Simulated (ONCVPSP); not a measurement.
# An ONCV potential for copper, from input to tests

Do these settings give a usable potential? It is generated, then checked for transferability, scattering, ghosts and hardness.

Program: ONCVPSP 4.0.1.1 (patched build). Reference atom: PBE, scalar-relativistic, spherical and spin-unpolarised. All values are calculated.

### 1 Starting point

The settings as typed:

```
element                 : copper (Cu, Z = 29)
type                    : optimised norm-conserving Vanderbilt (ONCV)
frozen core             : [Ne] 3s2
valence charge          : 17
reference configuration : 3p6 3d10 4s1
partial waves           : 4s: rc 2.50 bohr, ncon 3, nbas 7, qcut 2.6 1/bohr, 2 projectors, debl 3.5 Ha; 3p: rc 0.70 bohr, ncon 4, nbas 8, qcut 12.8 1/bohr, 3 projectors, debl 2.4 Ha; 3d: rc 1.05 bohr, ncon 5, nbas 9, qcut 16.7 1/bohr, 1 projector
local potential         : polynomial inside 0.65 bohr (lpopt 5, dvloc0 -1 Ha)
core correction         : not asked for
```

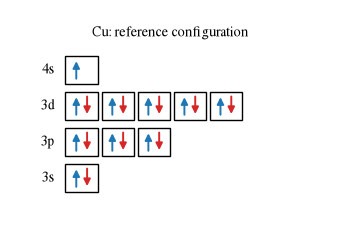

The outer shells as boxes. The arrows follow Hund's rule for the drawing; the calculation itself is spin-unpolarised.

An earlier all-electron run gives the scale for the radii.

All-electron outer shells of the reference configuration (PBE, scalar-relativistic, ld1.x):

```json
{"shell": "3s", "level (eV)": "-114.70", "outermost node (bohr)": "0.29", "outermost maximum (bohr)": "0.61"}
{"shell": "3p", "level (eV)": "-72.14", "outermost node (bohr)": "0.26", "outermost maximum (bohr)": "0.62"}
{"shell": "3d", "level (eV)": "-5.04", "outermost node (bohr)": "–", "outermost maximum (bohr)": "0.60"}
{"shell": "4s", "level (eV)": "-4.61", "outermost node (bohr)": "0.89", "outermost maximum (bohr)": "2.27"}
{"shell": "4p", "level (eV)": "-0.70", "outermost node (bohr)": "0.97", "outermost maximum (bohr)": "3.65"}
```

### 2 The generation run

Contents of Cu.dat:

```
# ATOM AND REFERENCE CONFIGURATION
# atsym  z   nc   nv     iexc    psfile
  Cu 29.00    4    3        4      upf
#
#   n    l    f
    1    0    2.00
    2    0    2.00
    2    1    6.00
    3    0    2.00
    3    1    6.00
    3    2   10.00
    4    0    1.00
#
# PSEUDOPOTENTIAL AND OPTIMIZATION
# lmax
    2
#
#   l,   rc,      ep,       ncon, nbas, qcut
    0    2.50    0.00    3    7    2.60
    1    0.70    0.00    4    8   12.80
    2    1.05    0.00    5    9   16.70
#
# LOCAL POTENTIAL
# lloc, lpopt,  rc(5),   dvloc0
    4    5    0.65   -1.00
#
# VANDERBILT-KLEINMAN-BYLANDER PROJECTORs
# l, nproj, debl
    0    2    3.50
    1    3    2.40
    2    1    3.10
#
# MODEL CORE CHARGE
# icmod, fcfact, rcfact
    0    0.00    0.00
#
# LOG DERIVATIVE ANALYSIS
# epsh1, epsh2, depsh
   -4.00    5.00    0.02
#
# OUTPUT GRID
# rlmax, drl
    6.00    0.01
#
# TEST CONFIGURATIONS
# ncnf
    4
# nvcnf
#   n    l    f
    3
    3    1    6.00
    3    2   10.00
    4    0    0.00
#
    3
    3    1    6.00
    3    2    9.00
    4    0    0.00
#
    3
    3    1    6.00
    3    2    8.00
    4    0    0.00
#
    3
    3    1    6.00
    3    2    7.00
    4    0    0.00
#
```

Run with:

```bash
oncvpsp.x < Cu.dat > Cu.out
```

Output in Cu.out (without the consistency checks and plot data):

```text
ONCVPSP  (Optimized Norm-Conservinng Vanderbilt PSeudopotential)
scalar-relativistic version 4.0.1.1, modified

#   n    l    f        energy (Ha)
    1    0    2.00    -3.2527452E+02
    2    0    2.00    -3.9045224E+01
    2    1    6.00    -3.3698282E+01
    3    0    2.00    -4.2152924E+00
    3    1    6.00    -2.6512387E+00
    3    2   10.00    -1.8516466E-01
    4    0    1.00    -1.6941097E-01

Reference configufation results
  iterations    31
  all-electron total energy (Ha)   -1.65484922D+03

Begin loop to  construct optimized pseudo wave functions
and semi-local pseudopoentials for all angular momenta

   Wellstate for l =  0  n =  7
     eigenvalue =   3.3306
     asymptotic potential =   3.8306
     half-point radius =  4.4008

Calculating optimized projector #   1

 for l=   0

    Fraction of norm inside rc  0.421803
    Optimizing pswf for qcut=   2.59 a_B^-1,  ecut=   3.36 Ha
    Residual kinetic energy error=  7.56D-04 Ha

    Energy error per electron        Cutoff
         Ha          eV             Ha
         0.01000     0.27211        1.17
         0.00100     0.02721        3.21
         0.00010     0.00272       18.70
         0.00001     0.00027       32.74

Calculating optimized projector #   2

 for l=   0

    Fraction of norm inside rc  0.170105
    Optimizing pswf for qcut=   2.59 a_B^-1,  ecut=   3.36 Ha
    Residual kinetic energy error=  1.57D-01 Ha

    Energy error per electron        Cutoff
         Ha          eV             Ha
         0.01000     0.27211       17.09
         0.00100     0.02721       31.47
         0.00010     0.00272       60.84

WARNING wellstate: negative energy specified for n= 4 l=  1
WARNING scattering state with energy  0.25000000
WARNING will be used for the first projector

   Wellstate for l =  1  n =  4
     eigenvalue =   0.2500
     asymptotic potential =   0.7500
     half-point radius =  3.6472

   Wellstate for l =  1  n =  5
     eigenvalue =   2.6500
     asymptotic potential =   3.1500
     half-point radius =  2.5484

Calculating optimized projector #   1

 for l=   1

    Fraction of norm inside rc  0.487637
    Optimizing pswf for qcut=  12.80 a_B^-1,  ecut=  81.88 Ha
    Residual kinetic energy error=  8.20D-04 Ha

    Energy error per electron        Cutoff
         Ha          eV             Ha
         0.01000     0.27211       34.45
         0.00100     0.02721       78.91
         0.00010     0.00272      338.47
         0.00001     0.00027      423.15

Calculating optimized projector #   2

 for l=   1

    Fraction of norm inside rc  0.027386
    Optimizing pswf for qcut=  12.80 a_B^-1,  ecut=  81.88 Ha
    Residual kinetic energy error=  6.83D-05 Ha

    Energy error per electron        Cutoff
         Ha          eV             Ha
         0.01000     0.27211       24.33
         0.00100     0.02721       34.56
         0.00010     0.00272       76.56
         0.00001     0.00027      337.77

Calculating optimized projector #   3

 for l=   1

    Fraction of norm inside rc  0.033773
    Optimizing pswf for qcut=  12.80 a_B^-1,  ecut=  81.88 Ha
    Residual kinetic energy error=  1.38D-04 Ha

    Energy error per electron        Cutoff
         Ha          eV             Ha
         0.01000     0.27211       27.88
         0.00100     0.02721       39.08
         0.00010     0.00272       91.80
         0.00001     0.00027      260.68

Calculating optimized projector #   1

 for l=   2

    Fraction of norm inside rc  0.627290
    Optimizing pswf for qcut=  16.68 a_B^-1,  ecut= 139.15 Ha
    Residual kinetic energy error=  1.90D-05 Ha

    Energy error per electron        Cutoff
         Ha          eV             Ha
         0.01000     0.27211       86.58
         0.00100     0.02721      104.62
         0.00010     0.00272      119.36
         0.00001     0.00027      455.73

Construct Vanderbilt / Kleinmman-Bylander projectors

B matrix Hermiticity error, ll=   0
   1   2    8.5051E-05

  Orthonormal projector coefficients  1.6855E+01  1.4782E+00

B matrix Hermiticity error, ll=   1
   1   2    3.4948E-04
   1   3   -7.8231E-04
   2   3    9.5099E-05

  Orthonormal projector coefficients -5.2097E+02  1.5834E+01  2.4879E+00

Pseudoatom total energy -149.152337

Diagnostic tests using Vanderbilt-Kleinman-Bylander pseudopotentials
  1 or more projectors used as specified by nproj input data

   l    rcore       rmatch      e in        delta e   norm test  slope test

   0   2.5047230   2.5807718  -0.1694110   0.0000311   1.0000639   1.0007578
   0   2.5047230   2.5807718   3.3305890   0.0006881   1.0001389   1.0001389

   1   0.7004704   0.7217382  -2.6512387  -0.0000844   1.0002225   1.0003543
   1   0.7004704   0.7217382   0.2500000   0.0000828   1.0005670   1.0005670
   1   0.7004704   0.7217382   2.6500000   0.0000972   1.0007012   1.0007012

   2   1.0520890   1.0840327  -0.1851647  -0.0000011   1.0000017   1.0000094

 Testing for bound ghosts
   n   l    E NL Schr. Eq   E Basis Diag.   E Cutoff

       0                       -5.787003     29.80  WARNING - GHOST(-)
   1   0       -0.169380       -0.166421     29.80

       1                     -123.454820    803.17  WARNING - GHOST(-)
   2   1       -2.651323       -2.633332    803.17

   3   2       -0.185166       -0.165522    311.00

 Testing for highly-localized positive-energy ghosts
       l    <radius>/rc     E Basis Diag.   E Cutoff

       0        0.749528        4.447698     29.80  WARNING - GHOST(+)

       1        0.787026      172.851185    803.17  WARNING - GHOST(+)

Test configuration 0

   n   l     f        eae           eps        diff
   1   0  2.0000 -325.27451999
   2   0  2.0000  -39.04522397
   2   1  6.0000  -33.69828223
   3   0  2.0000   -4.21529237
   3   1  6.0000   -2.65123870   -2.65132313   -8.44D-05
   3   2 10.0000   -0.18516466   -0.18516573   -1.06D-06
   4   0  1.0000   -0.16941097   -0.16937986    3.11D-05

    Total energies and differences
      AE_ref= -1.65484922D+03  AE_tst= -1.65484922D+03  dif=  0.00D+00
      PS_ref= -1.49152337D+02  PS_tst= -1.49152337D+02  dif=  2.84D-14
      PSP excitation error= -2.84D-14

Test configuration 1

   n   l     f        eae           eps        diff
   1   0  2.0000 -325.59186900
   2   0  2.0000  -39.35290449
   2   1  6.0000  -34.00678728
   3   0  2.0000   -4.53200588
   3   1  6.0000   -2.96913099   -2.97050684   -1.38D-03
   3   2 10.0000   -0.50194273   -0.50359916   -1.66D-03

    Total energies and differences
      AE_ref= -1.65484922D+03  AE_tst= -1.65454971D+03  dif=  3.00D-01
      PS_ref= -1.49152337D+02  PS_tst= -1.48852576D+02  dif=  3.00D-01
      PSP excitation error= -2.48D-04

Test configuration 2

   n   l     f        eae           eps        diff
   1   0  2.0000 -326.21755518
   2   0  2.0000  -39.99094519
   2   1  6.0000  -34.64342349
   3   0  2.0000   -5.15541721
   3   1  6.0000   -3.58743895   -3.59080126   -3.36D-03
   3   2  9.0000   -1.08881248   -1.09159580   -2.78D-03

    Total energies and differences
      AE_ref= -1.65484922D+03  AE_tst= -1.65376575D+03  dif=  1.08D+00
      PS_ref= -1.49152337D+02  PS_tst= -1.48066395D+02  dif=  1.09D+00
      PSP excitation error= -2.47D-03

Test configuration 3

psatom: WARNING lschvkbb convergence error n,l,iter=   3   2   3
ea(ii),et,emin,emax -1.851657E-01 -2.036823E-01 -2.036823E-01 -2.036823E-01
run_config: WARNING for fully non-local PS atom, stg. 1
 WARNING no output for configuration 4

Test configuration 4

psatom: WARNING lschvkbb convergence error n,l,iter=   3   2   3
ea(ii),et,emin,emax -1.851657E-01 -2.036823E-01 -2.036823E-01 -2.036823E-01
run_config: WARNING for fully non-local PS atom, stg. 1
 WARNING no output for configuration 5
```

Run time: 3.6 s. Hardware: 1 thread of Neoverse-V2, shared host.

The projector energies used in the p channel were -2.651, 0.250, 2.650 Ha; the program set a typed value aside.

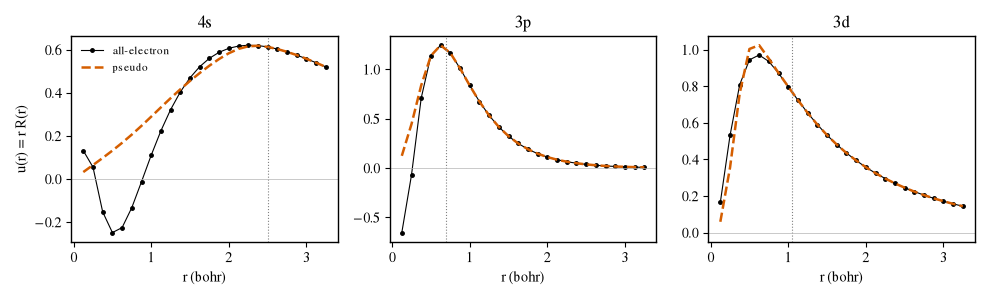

Bound waves of the atom and their pseudo partners (4s, 3p, 3d), with the matching radii dotted. The curves join 26 sampled radii, too few to resolve the innermost nodes.

### 3 The configuration tests of the same run

2 tests gave no usable energy difference (3p6 3d8 4s0; 3p6 3d7 4s0).

Excitation and ionisation energies from 3p6 3d10 4s1, with the error of the potential.

```tsv
valence configuration	charge	ΔE all-electron (eV)	error AE − PS (meV)
3p6 3d10 4s0	+1	8.150	-6.7
3p6 3d9 4s0	+2	29.483	-67
```

### 4 Scattering by logarithmic derivatives

Taken from the files of the generation run. The phase is arctan(r·R′/R) of the radial function R, unwrapped, with energies in Ha. A pole is an energy at which the radial function vanishes at the test radius. The pseudo phase is shifted by a multiple of π to meet the all-electron one at the reference energy. Levels narrower than the energy grid can be missing from the poles. The last column is the largest difference on the grid between −0.5 and +0.5 Ha.

| channel | radius (bohr) | reference (Ha) | poles AE | poles PS | window around the reference with phases within 0.05 rad (Ha) | largest difference near zero (rad) |
| --- | --- | --- | --- | --- | --- | --- |
| s | 2.53 | -0.17 | 0.69, 4.81 | 0.67, 4.23 | below 1.6 | 0.004 |
| p | 0.71 | -2.65 | none | none | the whole range | 0.000 |
| d | 1.06 | -0.19 | 1.60 | 1.63 | below 4.6 | 0.001 |

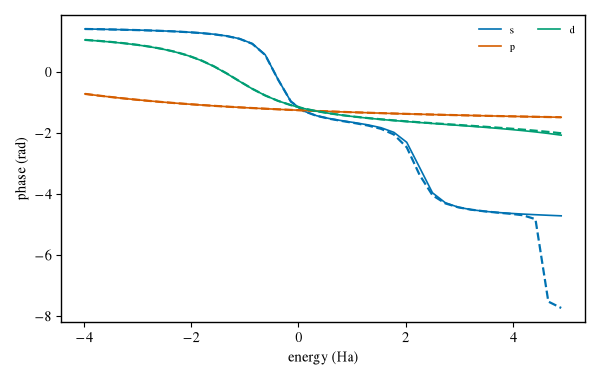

All-electron (solid) and pseudo (dashed) phases against energy.

### 5 Convergence and ghost test

Read off the output, the cutoffs (Ha) at which the residual kinetic energy of the hardest occupied pseudo-wave falls to 1 and 0.1 mHa per electron: 105 Ha and 338 Ha.

The program's own ghost test: GHOST(-) flagged for s at -157.5 eV, p at -3359.4 eV; GHOST(+) flagged for s at 121.0 eV, p at 4703.5 eV.

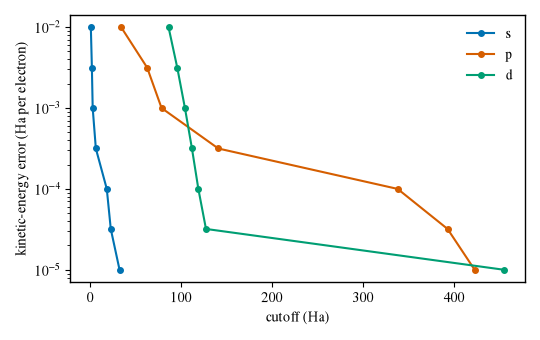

Convergence profile of the first projector's wave in each channel.

### 6 Outcome

```
                                                quantity                                        value
  cutoffs for 1 and 0.1 mHa per electron, occupied waves                            105 Ha and 338 Ha
                                            bound ghosts            s at -157.47 eV, p at -3359.38 eV
                                          GHOST(+) flags                    s at 121 eV, p at 4704 eV
                            largest test error (AE − PS)  -67 meV, for 3p6 3d9 4s0 (2 tests unsolved)
largest phase difference near zero energy, channels read                                    0.004 rad
                 projector energies reset by the program                   p: -2.651, 0.250, 2.650 Ha
```

In words: A bound ghost (s, p) makes it unfit for use: electrons can fall into a state that the atom doesn't have. The worst unpolarised test, 3p6 3d9 4s0, is off by 67 meV on 29.5 eV; by total energies transferability rates as fair where solved. Of the tests 2 gave no usable energy difference, which is a warning in itself. The potential is very hard: the looser tolerance needs 105 Ha. The tighter tolerance needs 338 Ha, and converged work needs a cutoff nearer that. At the looser tolerance the 3d wave is the slowest; 3p needs 79 Ha. Near zero energy the phases of the channels with partial waves agree within 0.004 rad. The program also flags highly localised states, GHOST(+) (s, p).
